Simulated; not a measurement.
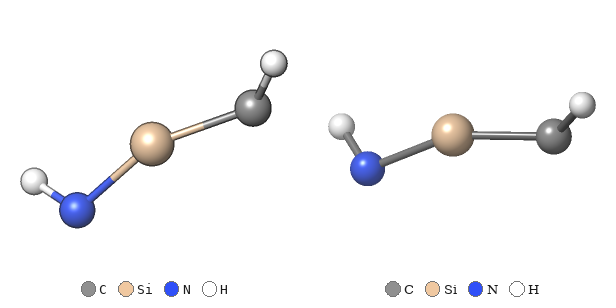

Two views of one molecule.

The species has charge −1 and is a spin singlet. Computed geometry: PBE0-D4/def2-TZVPD optimisation. No frequency run is at hand to confirm it as a minimum.

### What is the molecular formula?

CH₂NSi⁻, 5 atoms: 1 carbon, 2 hydrogen, 1 nitrogen and 1 silicon.

### How many bonds of each kind are drawn?

1 C–Si, 1 N–Si, 1 C–H, 1 N–H. Sticks follow a distance rule.

Time and hardware: the PBE0-D4/def2-TZVPD run behind this (5 atoms in its input) took 29 s of wall time on 2 threads of Arm Neoverse V1. The host was shared, and the program was a development build.
